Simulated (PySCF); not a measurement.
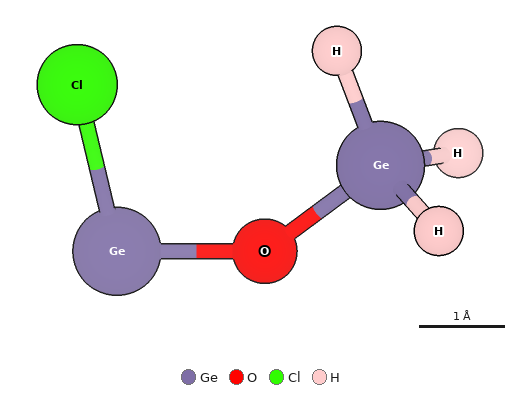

Fig. 1: The structure (ball-and-stick view, seen at a tilt). Sticks mark near contacts.

Run report: Ge2H3ClO, core-level calculation

System: Ge2H3ClO.
Method: delta-SCF UKS SCAN, pcX-2 on the ionised atom, pcseg-1 elsewhere, spin-free X2C (PySCF 2.14.0).

Input file
```
{"job": {"kind": "xps", "holes": 5}, "charge": 0, "multiplicity": 1}
Ge     0.050025    -1.149749     2.115512
O      0.118744    -1.079129     0.358019
Ge     0.034014     0.088470    -1.004537
Cl    -0.218864     1.004324     2.611962
H     -1.087918    -0.417804    -1.925078
H      1.398698     0.024511    -1.708912
H     -0.264025     1.495370    -0.469522
```

The first line tells a small driver script what to run in PySCF; the rest is the geometry in Å.

Run as:
```bash
OMP_NUM_THREADS=1 python <driver script> task.json out
```

Output
```
ground state, core basis on atom 1 (O), 132 functions
  cycle   1  E = -4726.37928970  |g| = 9.81e-01
  cycle   2  E = -4724.11972372  |g| = 2.99e+00
  cycle   3  E = -4726.49670405  |g| = 4.50e-01
  cycle   4  E = -4726.54684652  |g| = 2.36e-01
  cycle   5  E = -4726.56656883  |g| = 6.32e-02
  cycle   6  E = -4726.56790103  |g| = 1.58e-02
  cycle   7  E = -4726.56796724  |g| = 1.89e-03
  cycle   8  E = -4726.56796315  |g| = 4.25e-04
  E(ground) = -4726.83768062 Eh
hole in O 1s of atom 1
  cycle   1  E = -4705.95289854  |g| = 2.24e+00
  cycle   2  E = -4705.06953531  |g| = 2.41e+00
  cycle   3  E = -4706.64997271  |g| = 5.53e-01
  cycle   4  E = -4706.36062065  |g| = 8.03e-01
  cycle   5  E = -4706.81614230  |g| = 9.42e-02
  cycle   6  E = -4706.81963393  |g| = 3.40e-02
  cycle   7  E = -4706.82032739  |g| = 5.82e-03
  cycle   8  E = -4706.82035504  |g| = 1.70e-03
  cycle   9  E = -4706.82035256  |g| = 5.50e-04
  cycle  10  E = -4706.82035565  |g| = 1.30e-04
  E(ion) = -4707.09148388 Eh   <S^2> = 0.7655   hole on atom = 1.000   binding energy = 537.321 eV
ground state, core basis on atom 3 (Cl), 143 functions
  cycle   1  E = -4726.71697066  |g| = 5.06e-01
  cycle   2  E = -4726.69391347  |g| = 3.67e-01
  cycle   3  E = -4726.65980677  |g| = 5.38e-01
  cycle   4  E = -4726.72094921  |g| = 2.92e-02
  cycle   5  E = -4726.72112778  |g| = 1.91e-02
  cycle   6  E = -4726.72121856  |g| = 4.48e-03
  cycle   7  E = -4726.72123184  |g| = 1.30e-03
  cycle   8  E = -4726.72122329  |g| = 1.98e-04
  E(ground) = -4726.97523430 Eh
hole in Cl 2p of atom 3
  cycle   1  E = -4718.67470701  |g| = 1.71e+00
  cycle   2  E = -4718.68993559  |g| = 1.27e+00
  cycle   3  E = -4719.02103513  |g| = 5.39e-01
  cycle   4  E = -4719.09778687  |g| = 3.74e-01
  cycle   5  E = -4719.15415689  |g| = 5.66e-02
  cycle   6  E = -4719.15614181  |g| = 1.52e-02
  cycle   7  E = -4719.15629676  |g| = 3.97e-03
  cycle   8  E = -4719.15630288  |g| = 1.16e-03
  cycle   9  E = -4719.15630147  |g| = 2.22e-04
  E(ion) = -4719.42033362 Eh   <S^2> = 0.7523   hole on atom = 1.001   binding energy = 205.579 eV
  2p3/2 = 205.008 eV   2p1/2 = 206.662 eV
```

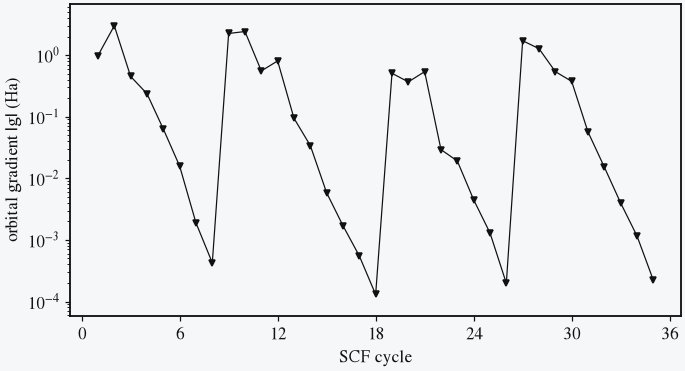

Fig. 2: Convergence of the self-consistent field: orbital gradient |g| against the SCF cycle. All cycles printed in the log are drawn one after another.

Results in brief

| quantity | value |
| --- | --- |
| outcome | converged |
| hardware | 1 CPU thread, shared host |
| wall time | 14 s |
| peak memory | 0.54 GiB |

Hardware used: one thread of Arm Neoverse N1. The machine was shared with other jobs.
